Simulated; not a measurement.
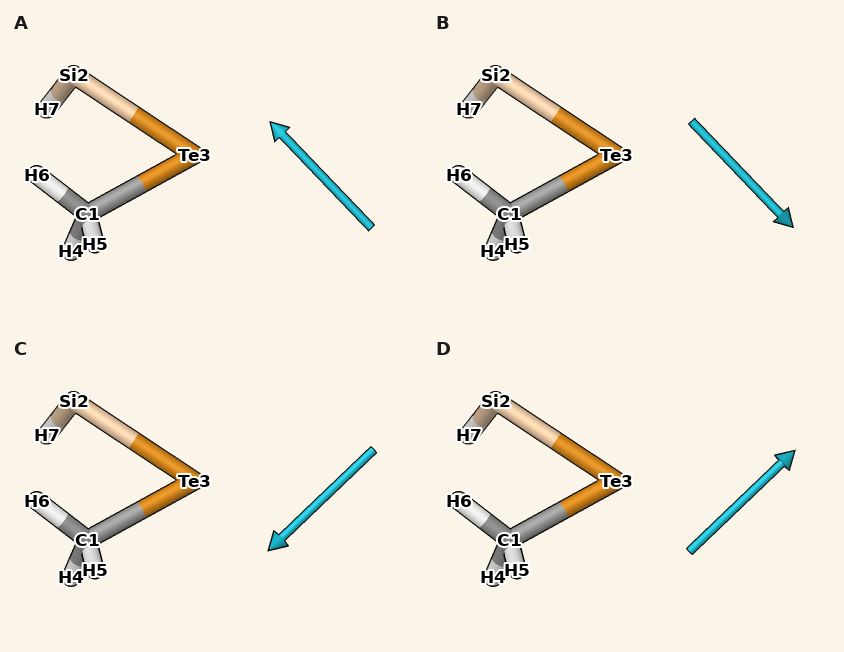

The same molecule four times, each with an arrow. Computed geometry: PBE0-D4/def2-TZVP optimisation. No frequency run is at hand to confirm it as a minimum. Properties computed with RKS PBE0-D4/def2-TZVP, core potentials on Te.

### Which arrow points along the dipole moment, from the negative to the positive end?

C. The dipole moment is 1.44 D; it points from the side of Te3 to the side of H4 (the outermost atoms at the two ends).

Time and hardware: the PBE0-D4/def2-TZVP run behind this (7 atoms in its input) took 16 s of wall time on 2 threads of AMD EPYC 7R43. The host was shared, and the program was a development build.
